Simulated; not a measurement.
# Layer-resolved density of states of three layers of 1T-SbSBr

The density of states of three layers of 1T-SbSBr, projected onto the atoms of each layer (PBEsol-D3(BJ), 12 × 12 k-points in the plane). Symbols along the top name the layers, the dashed line is the valence edge. The brightest or darkest 1 % of values share one colour.

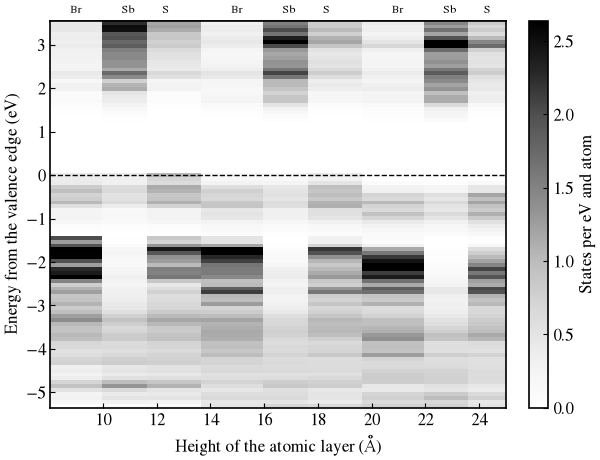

On this mesh of k-points the gap is 1.18 eV, and no layer has states in it. In the top 1 eV of the valence band the S layers at 12.3 and 18.3 Å have the most states per atom (0.75 per eV), in the lowest 1 eV of the conduction band the Sb layer at 22.9 Å (0.73). Only some of the empty bands were computed, so the map stops below the last of them and may lack states near its top. Spin–orbit coupling is left out. The sheet is a model: the run doesn't tell whether it can be made.

Measured cost: 18 s on 4 threads of AMD EPYC 9R45 (Zen 5), shared host (SCF, bands and DOS, PBEsol-D3(BJ), SbSBr, 9 atoms, k-mesh 12×12×1, cutoff 420 eV).
